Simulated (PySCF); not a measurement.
# Excited-state calculation, with input and output: C5H9BO2

System: C5H9BO2.
Method: TDDFT PBE0/def2-SVPD, vertical, gas phase, core orbitals frozen in the response (PySCF 2.14.0).

The geometry comes from this level: GFN2-xTB.

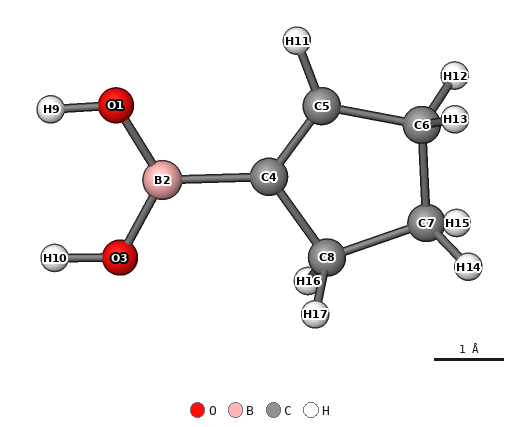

**Figure 1.** The structure as given in the input (ball-and-stick view, seen at a tilt; atoms are numbered from 1 in the order of the input). Bond lengths as drawn: B–C 1.56 Å, B–O 1.36 Å, C–C 1.33 to 1.54 Å, C–H 1.08 to 1.09 Å and H–O 0.96 Å.

Summary:

- outcome: converged
- total energy: −370.675603 hartree
- HOMO: −6.73 eV
- LUMO: −0.24 eV
- dipole moment: 1.93 D
- mean polarisability: 78.31 a.u.
- lowest singlet excitation: 5.63 eV
- hardware: 1 CPU thread, shared host
- wall time: 65 s
- peak memory: 0.92 GiB

Input:
```
{"job": {"kind": "uv", "xc": "PBE0", "basis": "def2-SVPD", "nstates": 6, "ntriplets": 2}, "charge": 0, "multiplicity": 1}
O      2.508271     0.724828     1.187789
B      1.907624    -0.106913     0.295134
O      2.580855    -1.068011    -0.392303
C      0.373970     0.049844     0.042329
C     -0.451170     0.898098     0.652728
C     -1.866234     0.808587     0.178389
C     -1.848889    -0.343312    -0.843459
C     -0.375063    -0.772869    -0.977282
H      3.450267     0.609041     1.319622
H      3.520461    -1.142820    -0.221583
H     -0.159978     1.599721     1.415114
H     -2.545338     0.611442     1.010951
H     -2.176439     1.754392    -0.273369
H     -2.253424    -0.023497    -1.802832
H     -2.456935    -1.175253    -0.489689
H     -0.236145    -1.836869    -0.783961
H      0.021170    -0.574379    -1.974537
```

The first line tells a small driver script what to run in PySCF; the rest is the geometry in Å.

Command:
```bash
OMP_NUM_THREADS=1 python <driver script> task.json out
```

Output:
```
coarse grid: 14272 points
cycle   1  E = -370.4598715145  dE =  1.127e+00  |g| = 8.563e-01  |ddm| = 7.212e+00
cycle   2  E = -370.3299135919  dE =  1.300e-01  |g| = 1.195e+00  |ddm| = 2.680e+00
cycle   3  E = -370.6095561270  dE = -2.796e-01  |g| = 7.472e-02  |ddm| = 1.513e+00
cycle   4  E = -370.6103417246  dE = -7.856e-04  |g| = 4.717e-02  |ddm| = 2.015e-01
cycle   5  E = -370.6108906290  dE = -5.489e-04  |g| = 1.287e-02  |ddm| = 1.220e-01
cycle   6  E = -370.6109265561  dE = -3.593e-05  |g| = 4.561e-03  |ddm| = 3.017e-02
cycle   7  E = -370.6109317825  dE = -5.226e-06  |g| = 4.918e-04  |ddm| = 1.073e-02
final grid: 138016 points
cycle   8  E = -370.6755810725  dE = -4.921e-05  |g| = 9.458e-03  |ddm| = 1.942e-01
cycle   9  E = -370.6755646530  dE =  1.642e-05  |g| = 1.285e-02  |ddm| = 4.042e-02
cycle  10  E = -370.6756030269  dE = -3.837e-05  |g| = 7.466e-04  |ddm| = 2.114e-02
cycle  11  E = -370.6756031348  dE = -1.079e-07  |g| = 3.110e-04  |ddm| = 1.806e-03
cycle  12  E = -370.6756031549  dE = -2.012e-08  |g| = 1.027e-04  |ddm| = 8.378e-04
cycle  13  E = -370.6756031572  dE = -2.291e-09  |g| = 4.142e-05  |ddm| = 2.790e-04
cycle  14  E = -370.6756031576  dE = -4.047e-10  |g| = 6.723e-06  |ddm| = 9.748e-05
```

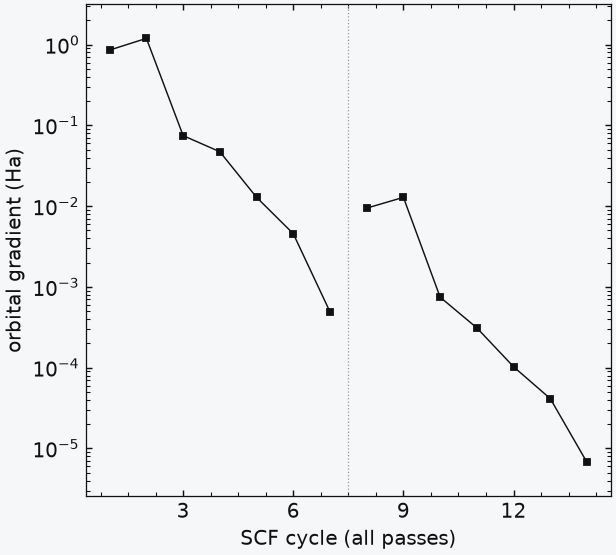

**Figure 2.** Convergence of the self-consistent field: orbital gradient against the SCF cycle. The dotted line marks the change from a coarse to the final integration grid. The first 7 cycles use a coarse grid, the final grid takes over at cycle 8, and the field converges after 14 cycles in all.

```
converged SCF energy = -370.6756031576

Static polarisability (au): isotropic 78.311, principal 57.269 78.934 98.729

Singlet excitations
state   eV       nm        f      main configurations
  1   5.6279    220.3   0.00004   H->L 0.98
  2   5.9604    208.0   0.27306   H->L+1 0.96
  3   6.5836    188.3   0.00078   H->L+2 0.98
  4   7.0863    175.0   0.00022   H-1->L+1 0.98
  5   7.2246    171.6   0.00227   H->L+3 0.93
  6   7.5843    163.5   0.00730   H->L+4 0.94

Triplet excitations (Tamm-Dancoff, eV): 3.7977 5.5954
```

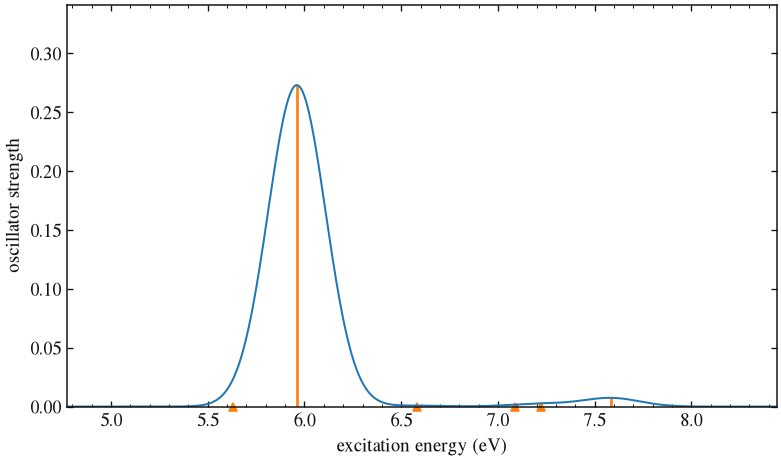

**Figure 3.** Computed excitations as sticks (degenerate states added up, dark ones marked on the axis), with a Gaussian envelope of 0.35 eV full width at half maximum, scaled to the tallest. Of the 6 states the lowest lies at 5.63 eV (f = 0.000); the strongest line is at 5.96 eV, or 208 nm (f = 0.273).

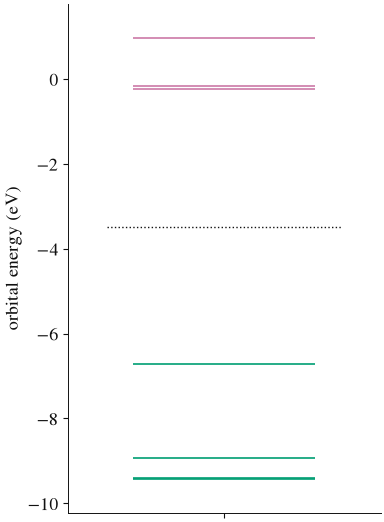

**Figure 4.** Orbital energies near the frontier; the dotted line parts filled from empty levels, and levels within 0.02 eV of each other stand side by side. Highest filled −6.73 eV, lowest empty −0.24 eV, 6.49 eV apart.

Hardware used: one thread of Arm Neoverse N1. The machine was shared with other jobs.
